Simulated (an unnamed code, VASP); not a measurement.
**Cross-check of CsH between VASP and the unnamed code**

Aim: how closely do two programs agree when they are given the same cell, functional and k mesh? The cell is generated by rule, not measured, and may not be a known phase. The cell is taken from a series of VASP runs on this material, whose earlier steps may have relaxed, scaled or displaced it; both programs get it as it stands. Valence electrons are named where the data sets of a main pair hold unlike numbers.

Main program and level: unnamed code; plane waves, with VASP 6.6.1 beside it; band structure at PBE, single point at PBE and band structure at PBE, spin-orbit coupling.

The structure was built from a prototype and need not be the compound's stable phase.

### 1. Starting point

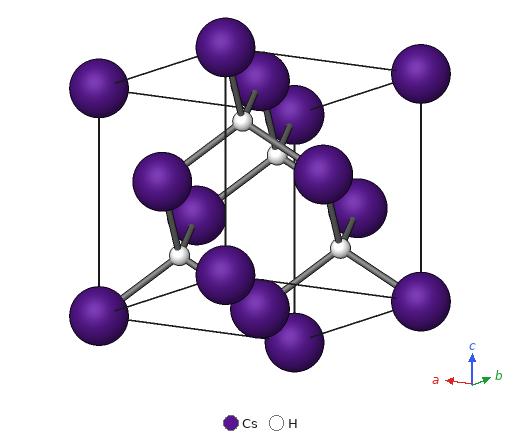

The starting structure, seen from a free direction (caesium purple, hydrogen white). This picture shows the conventional cell, with its axes. Bonds to atoms that aren't drawn are left out. Some periodic images of atoms are drawn too.

### 2. The unnamed code: band structure, PBE

The unnamed code runs on its default PAW (the set named soft_2) files.

The same path points are solved in both programs, so levels can be compared one by one.

Contents of input.yaml:

```yaml
crystal:
  lattice:
    - [0.0, 3.33223, 3.33223]
    - [3.33223, 0.0, 3.33223]
    - [3.33223, 3.33223, 0.0]
  atoms:
    - { symbol: Cs, position: [0.0, 0.0, 0.0] }
    - { symbol: H, position: [0.25, 0.25, 0.25] }
hamiltonian:
  xc: pbe
  pseudopotentials: { kind: paw }
kpoints:
  mp_grid: { grid: [10, 10, 10] }
  band_path:
    path:
      - [0.0, 0.0, 0.0]
      - [0.17391, 0.0, 0.17391]
      - [0.34783, 0.0, 0.34783]
      - [0.5, 0.0, 0.5]
      - [0.5, 0.08696, 0.58696]
      - [0.5, 0.18478, 0.68478]
      - [0.5, 0.25, 0.75]
      - [0.49457, 0.25543, 0.75]
      - [0.45109, 0.29891, 0.75]
      - [0.40761, 0.34239, 0.75]
      - [0.34239, 0.34239, 0.68478]
      - [0.21196, 0.21196, 0.42391]
      - [0.08152, 0.08152, 0.16304]
      - [0.04348, 0.04348, 0.04348]
      - [0.23913, 0.23913, 0.23913]
      - [0.41304, 0.41304, 0.41304]
      - [0.5163, 0.46739, 0.5163]
      - [0.55978, 0.38043, 0.55978]
      - [0.6087, 0.28261, 0.6087]
      - [0.60326, 0.25, 0.64674]
      - [0.55978, 0.25, 0.69022]
      - [0.5163, 0.25, 0.7337]
      - [0.5, 0.30435, 0.69565]
      - [0.5, 0.3913, 0.6087]
      - [0.5, 0.47826, 0.52174]
      - [0.47283, 0.47283, 0.55435]
      - [0.42391, 0.42391, 0.65217]
      - [0.38043, 0.38043, 0.73913]
      - [0.59239, 0.18478, 0.59239]
      - [0.54891, 0.09783, 0.54891]
      - [0.5, 0.0, 0.5]
    npoints: 1
scf:
  occupations: { method: gaussian, width: 0.02 }
  n_extra_bands: 7
output:
  forces: true
  stress: true
  eigenvalues: true
  write_density: true
  write_potential: true
  elf: true
  volumetric_format: npy
```

Run with:

```bash
$ dft run input.yaml --threads 2 --pin off --max-ram 4608MiB --backend cpu --events-out ev --progress --plain --runs-dir out
```

Numbers of over 12 decimals in the logs are rounded to 6 here.

Log:

```text
scf.n_extra_bands = 7 over 5 filled bands (N_el = 10.0): the run solves 12 bands
Engine: dft, aarch64-unknown-linux-gnu
Pseudopotentials: kind: paw
Pseudopotential: Cs, paw, valence charge 9, recommended cutoff 420 eV (normal), Cs.paw
Pseudopotential: H, paw, valence charge 1, recommended cutoff 420 eV (normal), H.paw
Functional definition: PBE
  parameter kappa = 0.804
  parameter beta = 0.066725
  exchange = pbe_x(kappa = kappa, mu = beta*pi^2/3)
  correlation = pbe_c(beta = beta)
Crystal: 2 atoms, lattice volume = 74.001 Å³
Basis set: ecut = 420 eV, 1459 PW (Γ), exchange–correlation on 64×64×64 points (8 copies of the dense FFT grid, shifted against one another)
Bands: 12, of which v1, the nominal top of the filled ones, is band 5 counted from 1 (4 counted from 0)
Symmetry: 24 space group operations
Space group: F-43m (ITA 216), of the structure as read, at distance tolerance 4.2e-5 Å
k-points: 47 of 1000 (time reversal used)
Non-local potential: Cs, projectors of the file, l = 0: 3, l = 1: 2, l = 2: 2, l = 3: 2
Non-local potential: H, projectors of the file, l = 0: 2, l = 1: 1
PAW form: soft (Blöchl's): semilocal exchange-correlation on the pseudo side does not see the compensation charge
PAW one-centre angular grid: Cs, 194 points (default); XC on 64 Gauss nodes
PAW one-centre angular grid: H, 110 points (default); XC on 64 Gauss nodes
Initial density: superposition of atomic densities (neutral atoms: chi_scale 0, normalization atom), corrected by the library's trained network
Initial wavefunctions: pseudopotential atomic-orbital guess
Functional: x = pbe(κ = 0.804, μ = 0.219515), c = pbe(β = 0.066725)
SCF iter   1: F=—  HF=-5686.806897 eV  |F-HF|=—  |Δ(HF+E_count)|=         —  Δρ=1.05e-3  dr2=1.21e-3  ethr=1.77e-3  ⟨swp⟩=6.8  Hψ=4519  notcnv=0
preconditioner: auto → none  [insulator: Δε(μ)=2.765 eV  Ē_g=12.606 eV  σ=0.020 eV  W_gap=1.00  n_scr=14 (ndim 8)  ℏωp=12.2 eV  f_vac=0.132  D(μ)=0.00/eV (n_scr^D=0)  ε∞_Penn≈1.9]
SCF iter   2: F=—  HF=-5686.807656 eV  |F-HF|=—  |Δ(HF+E_count)|=   7.59e-4  Δρ=5.20e-4  dr2=2.16e-4  ethr=1.21e-5  ⟨swp⟩=2.1  Hψ=1352  notcnv=0  defer=91
SCF iter   3: F=—  HF=-5686.807875 eV  |F-HF|=—  |Δ(HF+E_count)|=   2.20e-4  Δρ=2.35e-4  dr2=3.94e-5  ethr=2.16e-6  ⟨swp⟩=2.0  Hψ=727  notcnv=0  defer=91
SCF iter   4: F=—  HF=-5686.807961 eV  |F-HF|=—  |Δ(HF+E_count)|=   8.53e-5  Δρ=3.08e-5  dr2=8.44e-7  ethr=3.94e-7  ⟨swp⟩=2.1  Hψ=868  notcnv=0  defer=91
iter 5 did not close the SCF: its close was put off for the readings that it lacked (scf_convergence_deferred on its scf_iter line)
SCF iter   5: F=-5686.807963 eV  HF=-5686.807962 eV  |F-HF|=1.62e-7  |Δ(HF+E_count)|=   1.88e-6  Δρ=1.27e-5  dr2=9.94e-8  ethr=8.44e-9  ⟨swp⟩=2.0  Hψ=704  notcnv=0  defer=91
SCF iter   6: F=-5686.807963 eV  HF=-5686.807963 eV  |F-HF|=1.34e-9  |Δ(HF+E_count)|=   2.02e-7  Δρ=1.51e-6  dr2=1.29e-9  ethr=9.94e-10  ⟨swp⟩=10.9  Hψ=3569  notcnv=0
SCF 1 converged in 6 iterations: F = -5686.807963 eV  dr2 = 1.29e-9
  greatest PAW one-centre occupation: 0.927 electrons in one spin orbital (limit 2), on the Cs atom at site 0 (counted from 0), in its partial waves of l = 0
NSCF: frozen V_eff on 31 k-points
SCF converged after 6 iterations
Free energy (F): -5686.807963 eV
Harris-Foulkes:  -5686.807963 eV  (|F-HF|=1.34e-9)
Internal energy: -5686.807963 eV  (E = F + TS)
E sigma→0 (E₀):  -5686.807963 eV
Fermi energy:    3.623698 eV
--- Per-component energies (eV) ---
  E_band       = -67.060985
  E_kinetic    = 156.305122
  E_local      = -308.949076  (includes V_loc(G=0)·N_el)
  E_nonlocal   = 31.552970
  E_hartree    = 106.995819
  E_xc         = -183.780123
  E_vxc        = -138.667154  (∫ρ·V_xc dr)
  E_paw        = -5067.177320  (= ΣΔE_a)
  E_vpaw       = -21.293308  (= ΣTr[D̂ρ^β])
  E_aug_tail   = -0.001113  (compensation charges beyond the density's cutoff)
  E_ewald      = -421.754241
  E_smearing   = -0.000000  (= −TS)
  E_closure    = 0.000000  (closes the sum)
  Σ components = -5686.807963   (vs F -5686.807963, Δ=0.00e0)
--- Forces (eV/Å), atoms counted from 1 ---
  atom   1  Cs    -0.00000000     0.00000000     0.00000000
  atom   2  H     -0.00000000     0.00000000     0.00000000
  max |Σ_I F_I| component: 8.50e-17 eV/Å
--- Stress (GPa, compression-positive) ---
        1.231023      -0.000000      -0.000000
        0.000000       1.231023       0.000000
       -0.000000       0.000000       1.231023
  P = ⅓ Tr σ = 1.2310 GPa (12.310 kbar)
--- Band table (eV; the first three rows and the last of 47) ---
  k-point 0: bands = [... 1 lower, -5.3448, -5.3448, -5.3448, 1.0235, 6.6037, 7.4284, 7.4284, 7.4284, ... 3 higher]
  k-point 1: bands = [... 1 lower, -5.4114, -5.3518, -5.3518, 1.1381, 6.1646, 7.5051, 7.5051, 8.0408, ... 3 higher]
  k-point 2: bands = [... 1 lower, -5.5768, -5.3701, -5.3701, 1.4112, 5.7622, 7.6258, 7.6258, 8.8055, ... 3 higher]
  k-point 46: bands = [... 1 lower, -5.8282, -5.6747, -5.5517, 2.2445, 5.6536, 6.6588, 7.8508, 10.5635, ... 3 higher]
```

Wall time 6.2 s (2 threads of Arm Neoverse N1, shared host); peak memory 0.35 GiB; 12 s of CPU time.

Reading the cycles: dr2 is the Hartree energy of the density residual (eV), the measure of convergence; HF is the Harris–Foulkes estimate of the energy, which meets the free energy F at convergence.

### 3. VASP: band structure, PBE

The same cell, functional, mesh and smearing now go to VASP, with its own data sets.

Lines of VASP's logs that name or quote its potential files are left out.

Contents of INCAR:

```
SYSTEM = CsH
PREC = Accurate
ENCUT = 400
EDIFF = 1E-06
NELM = 100
ISMEAR = 0
SIGMA = 0.02
LREAL = .FALSE.
ALGO = Normal
GGA = PE
NBANDS = 17
LORBIT = 11
LWAVE = .FALSE.
LCHARG = .FALSE.
KPAR = 4
ISIF = 2
```

Contents of POSCAR:

```
CsH
1.0
    0.0000000000      3.3322300000      3.3322300000
    3.3322300000      0.0000000000      3.3322300000
    3.3322300000      3.3322300000      0.0000000000
Cs H
1 1
Direct
    0.0000000000      0.0000000000      0.0000000000
    0.2500000000      0.2500000000      0.2500000000
```

Contents of KPOINTS:

```
Automatic mesh
0
Gamma
10 10 10
0 0 0
```

Contents of KPOINTS_OPT:

```
Line mode
24
Line-mode
Reciprocal
  0.00000000   0.00000000   0.00000000 GAMMA
  0.50000000   0.00000000   0.50000000 X

  0.50000000   0.00000000   0.50000000 X
  0.50000000   0.25000000   0.75000000 W

  0.50000000   0.25000000   0.75000000 W
  0.37500000   0.37500000   0.75000000 K

  0.37500000   0.37500000   0.75000000 K
  0.00000000   0.00000000   0.00000000 GAMMA

  0.00000000   0.00000000   0.00000000 GAMMA
  0.50000000   0.50000000   0.50000000 L

  0.50000000   0.50000000   0.50000000 L
  0.62500000   0.25000000   0.62500000 U

  0.62500000   0.25000000   0.62500000 U
  0.50000000   0.25000000   0.75000000 W

  0.50000000   0.25000000   0.75000000 W
  0.50000000   0.50000000   0.50000000 L

  0.50000000   0.50000000   0.50000000 L
  0.37500000   0.37500000   0.75000000 K

  0.62500000   0.25000000   0.62500000 U
  0.50000000   0.00000000   0.50000000 X
```

Potentials, in the order of the species: Cs_sv and H (PBE family, release 64).

Run with:

```bash
$ mpirun -np 4 vasp_std
```

Log:

```text
[banner, memory and clock lines left out]
running    4 mpi-ranks, on    1 nodes
 distrk:  each k-point on    1 cores,    4 groups
 distr:  one band on    1 cores,    1 groups

 POSCAR found type information on POSCAR CsH
 POSCAR found :  2 types and       2 ions
 LDA part: xc-table for (Slater+PW92), standard interpolation
 POSCAR, INCAR and KPOINTS ok, starting setup
 FFT: planning ... GRIDC
 FFT: planning ... GRID_SOFT
 FFT: planning ... GRID
 WAVECAR not read
 entering main loop
       N       E                     dE             d eps       ncg     rms          rms(c)
DAV:   1     0.369588852117E+02    0.36959E+02   -0.33085E+03  1598   0.390E+02
DAV:   2    -0.265473137673E+01   -0.39614E+02   -0.37483E+02  2159   0.822E+01
DAV:   3    -0.539348200077E+01   -0.27388E+01   -0.27322E+01  1835   0.229E+01
DAV:   4    -0.541105070448E+01   -0.17569E-01   -0.17567E-01  2138   0.209E+00
DAV:   5    -0.541111408897E+01   -0.63384E-04   -0.63384E-04  1884   0.134E-01    0.415E+00
DAV:   6    -0.454846043145E+01    0.86265E+00   -0.45898E-01  1667   0.231E+00    0.180E+00
DAV:   7    -0.436367590544E+01    0.18478E+00   -0.68490E-01  1702   0.225E+00    0.758E-01
DAV:   8    -0.441158416268E+01   -0.47908E-01   -0.11755E-01  1686   0.102E+00    0.525E-01
DAV:   9    -0.439858503894E+01    0.12999E-01   -0.25800E-02  1937   0.545E-01    0.546E-02
DAV:  10    -0.439919680614E+01   -0.61177E-03   -0.45704E-03  1786   0.187E-01    0.583E-02
DAV:  11    -0.439933869531E+01   -0.14189E-03   -0.11324E-03  1729   0.974E-02    0.526E-02
DAV:  12    -0.439922416607E+01    0.11453E-03   -0.25535E-04  1907   0.554E-02    0.280E-03
DAV:  13    -0.439922757243E+01   -0.34064E-05   -0.21688E-05  1830   0.144E-02    0.223E-03
DAV:  14    -0.439922803844E+01   -0.46600E-06   -0.92166E-07  1810   0.363E-03
   1 F= -.43992280E+01 E0= -.43992280E+01  d E =-.179517E-18
 Start KPOINTS_OPT (optional k-point list driver)
k-point batch [1-47\240]
       N       E                     dE             ncg
DAV:   1    -0.242507660083E+04   -0.12050E+05     1598
DAV:   2    -0.432978447092E+04   -0.19047E+04     2168
DAV:   3    -0.446712583957E+04   -0.13734E+03     1826
DAV:   4    -0.446806057389E+04   -0.93473E+00     2094
DAV:   5    -0.446806419408E+04   -0.36202E-02     1888
DAV:   6    -0.446806421366E+04   -0.19577E-04     2044
DAV:   7    -0.446806421380E+04   -0.13547E-06     1561
[...]
k-point batch [236-240\240]
       N       E                     dE             ncg
DAV:   1     0.106774605211E+05   -0.15993E+04      170
DAV:   2     0.104889343009E+05   -0.18853E+03      240
DAV:   3     0.104755468173E+05   -0.13387E+02      184
DAV:   4     0.104754629573E+05   -0.83860E-01      204
DAV:   5     0.104754626388E+05   -0.31843E-03      188
DAV:   6     0.104754626372E+05   -0.16805E-05      211
DAV:   7     0.104754626371E+05   -0.11378E-07      148
```

OUTCAR, selected parts (step 3):

```text
ion  position               nearest neighbor table
   1  0.000  0.000  0.000-
   2  0.250  0.250  0.250-

  LATTYP: Found a face centered cubic cell.
 ALAT       =     6.6644600000

 Subroutine GETGRP returns: Found 24 space group operations
 (whereof 24 operations were pure point group operations)

The static configuration has the point symmetry T_d .

 Found     47 irreducible k-points:

   k-points           NKPTS =     47   k-points in BZ     NKDIM =     47   number of bands    NBANDS=     17

   dimension x,y,z NGX =    32 NGY =   32 NGZ =   32
   dimension x,y,z NGXF=    64 NGYF=   64 NGZF=   64

   ENCUT  =  400.0 eV  29.40 Ry    5.42 a.u.   7.68  7.68  7.68*2*pi/ulx,y,z

   NELECT =      10.0000    total number of electrons

 k-points in reciprocal lattice and weights: Automatic mesh
   0.00000000  0.00000000  0.00000000       0.001
   0.10000000  0.00000000  0.00000000       0.008
   0.20000000  0.00000000  0.00000000       0.008
   0.30000000  0.00000000  0.00000000       0.008
   0.40000000  0.00000000  0.00000000       0.008
   0.50000000  0.00000000  0.00000000       0.004
   0.10000000  0.10000000  0.00000000       0.006
   0.20000000  0.10000000  0.00000000       0.024
   0.30000000  0.10000000  0.00000000       0.024
[...]
-0.30000000  0.40000000  0.20000000       0.024
  -0.30000000  0.50000000  0.20000000       0.012

 average (electrostatic) potential at core
       1 -51.1988       2 -33.2883

 E-fermi :  -0.4276

 k-point     1 :       0.0000    0.0000    0.0000
  band No.  band energies     occupation
      1     -21.5410      2.00000
      2      -8.1414      2.00000
      3      -8.1414      2.00000
      4      -8.1414      2.00000
      5      -1.7634      2.00000
      6       3.8917      0.00000
      7       4.6373      0.00000
      8       4.6373      0.00000
      9       4.6373      0.00000
     10       6.4229      0.00000
    ...

 k-point     2 :       0.1000    0.0000    0.0000
  band No.  band energies     occupation
      1     -21.5365      2.00000
      2      -8.2079      2.00000
      3      -8.1484      2.00000
      4      -8.1484      2.00000
      5      -1.6486      2.00000
      6       3.4149      0.00000
      7       4.7162      0.00000
      8       4.7162      0.00000
      9       5.2882      0.00000
     10       6.2836      0.00000
    ...

 k-point     3 :       0.2000    0.0000    0.0000
  band No.  band energies     occupation
      1     -21.5244      2.00000
      2      -8.3731      2.00000
      3      -8.1666      2.00000
      4      -8.1666      2.00000
      5      -1.3752      2.00000
      6       2.9919      0.00000
      7       4.8405      0.00000
      8       4.8405      0.00000
      9       6.0845      0.00000
     10       6.1592      0.00000
    ...

  Total        0.5317395      0.5317395      0.5317395     -0.0000000     -0.0000000     -0.0000000
  in kB       11.5126303     11.5126303     11.5126303     -0.0000000     -0.0000000     -0.0000000
  external PRESSURE =      11.5126303 kB  Pullay stress =       0.0000000 kB

  energy-cutoff  :      400.00
  volume of cell :       74.00
      direct lattice vectors                 reciprocal lattice vectors
     0.000000000  3.332230000  3.332230000    -0.150049666  0.150049666  0.150049666
     3.332230000  0.000000000  3.332230000     0.150049666 -0.150049666  0.150049666
     3.332230000  3.332230000  0.000000000     0.150049666  0.150049666 -0.150049666

 POSITION                                       TOTAL-FORCE (eV/Angst)
 -----------------------------------------------------------------------------------
      0.00000      0.00000      0.00000         0.000000      0.000000     -0.000000
      1.66612      1.66612      1.66612        -0.000000     -0.000000      0.000000
 -----------------------------------------------------------------------------------
    total drift:                                0.000000      0.000000      0.000000

  FREE ENERGIE OF THE ION-ELECTRON SYSTEM (eV)
  ---------------------------------------------------
  free  energy   TOTEN  =        -4.3992280384 eV

  energy  without entropy=       -4.3992280384  energy(sigma->0) =       -4.39922804

 total charge
# of ion       s       p       d       tot
------------------------------------------
    1        1.851   4.687   0.048   6.586
    2        0.506   0.001   0.000   0.507
--------------------------------------------------
tot          2.357   4.688   0.048   7.093

[... 3 further parts left out ...]
```

The run ends at a pressure of 1.15 GPa.

### 4. Side by side

Known differences besides the potentials themselves: the cutoff is 420 eV in the unnamed code and 400 eV in VASP; VASP leaves aspherical gradient terms in its spheres out (LASPH is not set), the unnamed code keeps them. Total energies have different zeros and are not compared.

The two programs side by side:

```tsv
quantity	unnamed code	VASP	difference
pressure (GPa)	1.23	1.15	+0.08
gap over the path points (eV)	2.749	2.744	+0.005
```

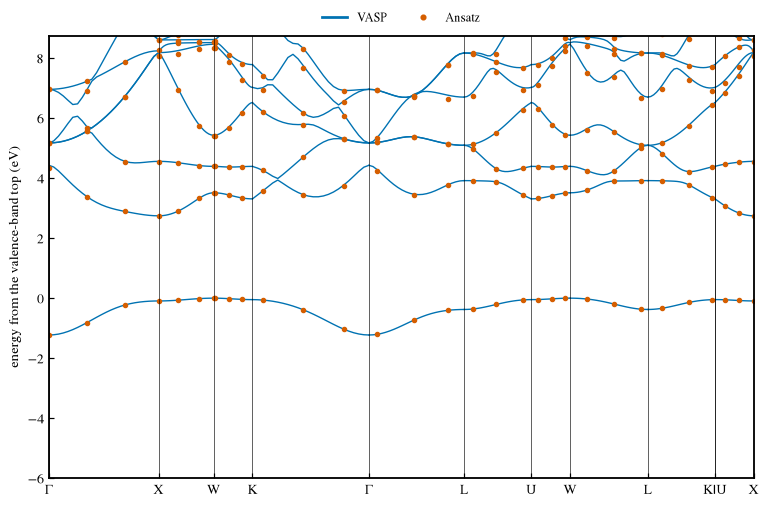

Bands from VASP (lines) and levels from the unnamed code (dots). Dots without a line are higher empty bands that the VASP plot leaves out.

Levels at points of the path, from each program's valence-band top (eV; 4 filled, then empty):

```tsv
k (reciprocal lattice)	unnamed code	VASP
0.000 0.000 0.000	-7.60 -7.60 -7.60 -1.23 4.35 5.17 5.17	-7.61 -7.61 -7.61 -1.23 4.43 5.17 5.17
0.174 0.000 0.174	-7.78 -7.65 -7.65 -0.81 3.36 5.56 5.56	-7.79 -7.66 -7.66 -0.81 3.38 5.57 5.57
0.348 0.000 0.348	-8.09 -7.75 -7.75 -0.23 2.89 4.54 6.71	-8.10 -7.76 -7.76 -0.22 2.89 4.55 6.75
0.500 0.000 0.500	-8.20 -7.80 -7.80 -0.09 2.75 4.55 8.05	-8.21 -7.80 -7.80 -0.09 2.74 4.56 8.18
0.500 0.087 0.587	-8.17 -7.83 -7.80 -0.07 2.90 4.51 6.94	-8.18 -7.83 -7.81 -0.07 2.90 4.51 7.00
0.500 0.185 0.685	-8.10 -7.91 -7.80 -0.01 3.33 4.42 5.73	-8.10 -7.92 -7.81 -0.01 3.33 4.42 5.77
0.500 0.250 0.750	-8.05 -7.96 -7.81 0.00 3.51 4.39 5.39	-8.06 -7.97 -7.81 0.00 3.51 4.39 5.43
0.495 0.255 0.750	-8.05 -7.96 -7.81 0.00 3.51 4.39 5.40	-8.06 -7.96 -7.81 0.00 3.51 4.39 5.43
0.451 0.299 0.750	-8.08 -7.94 -7.79 -0.02 3.44 4.37 5.67	-8.08 -7.95 -7.80 -0.02 3.44 4.37 5.71
0.408 0.342 0.750	-8.10 -7.93 -7.76 -0.04 3.34 4.38 6.18	-8.10 -7.94 -7.77 -0.04 3.34 4.38 6.22
```

Among the levels compared at these points, filled levels agree within 8 meV and empty ones within 128 meV. The unnamed code's pressure holds a Pulay correction of 0.02 GPa; VASP's holds none.

### 5. Further runs

Further runs change the set-up of one program: the unnamed code's method, potentials or start, or VASP's data sets, cutoff or form of LDA. The table gives the unnamed code less VASP for each quantity, since a change that brings one quantity closer may part another.

```tsv
run	pressure (GPa)	gap over the path points (eV)
as above	0.080	0.0053
The unnamed code's all-electron LAPW method	0.079	0.0053
```

The further unnamed-code run took 12 s on 2 threads of Arm Neoverse N1, shared host.

### 6. The unnamed code: single point, PBE

With cell and atoms fixed, the geometry can't cause a difference; cores, projectors, grids and the points listed under the comparison can.

The cell is taken from a series of VASP runs on this material, whose earlier steps may have relaxed, scaled or displaced it; both programs get it as it stands.

input.yaml, the sections that differ from step 2:

```yaml
kpoints:
  mp_grid: { grid: [8, 8, 8] }
scf:
  occupations: { method: gaussian, width: 0.02 }
  n_extra_bands: 4
output:
  forces: true
  stress: true
  eigenvalues: true
# crystal, hamiltonian: as in step 2
```

Run with:

```bash
$ dft run input.yaml --threads 2 --pin off --max-ram 4608MiB --backend cpu --events-out ev --progress --plain --runs-dir out
```

Log:

```text
[...]
Crystal: 2 atoms, lattice volume = 74.001 Å³
Basis set: ecut = 420 eV, 1459 PW (Γ), exchange–correlation on 64×64×64 points (8 copies of the dense FFT grid, shifted against one another)
Bands: 9, of which v1, the nominal top of the filled ones, is band 5 counted from 1 (4 counted from 0)
Symmetry: 24 space group operations
[...]
k-points: 29 of 512 (time reversal used)
[...]
Free energy (F): -5686.807955 eV
[...]
Internal energy: -5686.807955 eV  (E = F + TS)
E sigma→0 (E₀):  -5686.807955 eV
Fermi energy:    3.628085 eV
[...]
--- Stress (GPa, compression-positive) ---
        1.231025       0.000000      -0.000000
       -0.000000       1.231025       0.000000
       -0.000000       0.000000       1.231025
  P = ⅓ Tr σ = 1.2310 GPa (12.310 kbar)
--- Band table (eV; the first three rows and the last of 29) ---
[...]
[key lines of the parts left out:]
SCF converged after 6 iterations
```

Elapsed: 2 s, on 2 threads; peak memory 0.3 GiB.

The run ends at a pressure of 1.23 GPa.

(Continued in part 2 of 2.)

[Lines on the potential files, build, host, timing and source positions are cut from VASP's logs without a mark.]

[Logs are printed without paths, hosts, clocks, repeated set-up lines and the standing remarks that a program may print on its own settings, such as how far it seeks lower states.]

[Hosts, paths, dates, database ids (printed as entryN), source tags and the programs' standing remarks are cut or masked in the printed files.]
